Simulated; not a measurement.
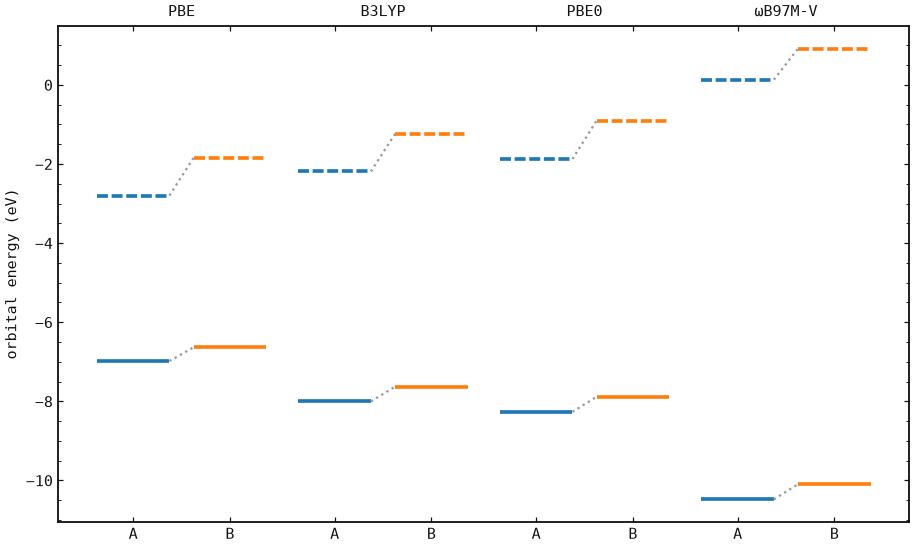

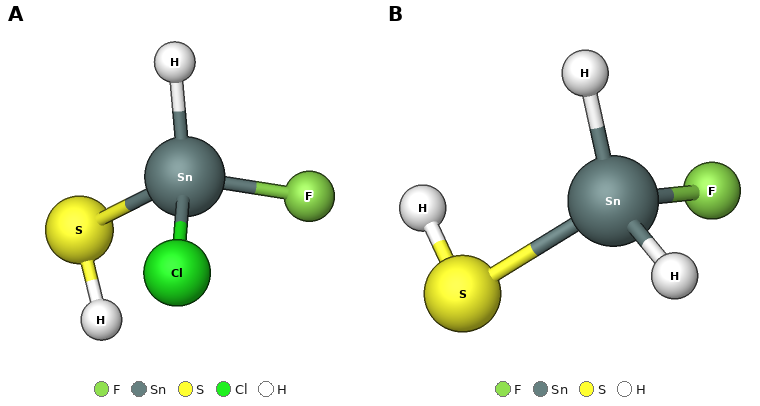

One change: A, SnH₂SClF (SMILES [F][Sn@@H]([SH])[Cl]), becomes B, SnH₃SF (SMILES [F][SnH2][SH]). Cl on Sn is replaced by H. HOMO (solid) and LUMO (dashed) computed in def2-TZVPP at PBE0-D4/def2-TZVP geometries, both minima by their frequencies, gas phase. Empty levels above zero depend strongly on the basis.

Question: What does the change do to HOMO and LUMO?

Answer: PBE: the HOMO rises by 0.35 eV, the LUMO rises by 0.96 eV, and the separation goes from 4.18 to 4.79 eV. B3LYP: the HOMO rises by 0.37 eV, the LUMO rises by 0.95 eV, and the separation goes from 5.82 to 6.40 eV. PBE0: the HOMO rises by 0.38 eV, the LUMO rises by 0.97 eV, and the separation goes from 6.39 to 6.98 eV. ωB97M-V: the HOMO rises by 0.38 eV, the LUMO rises by 0.79 eV, and the separation goes from 10.61 to 11.01 eV.

Question: Do the functionals agree on the effect?

Answer: They agree on the direction for both levels; the HOMO shift lies between 0.35 and 0.38 eV and the LUMO shift between 0.79 and 0.97 eV, while the separations themselves differ by up to 6.4 eV between functionals.

Note: core potentials past krypton; spin-orbit coupling is left out, and with Sn it can shift these values.
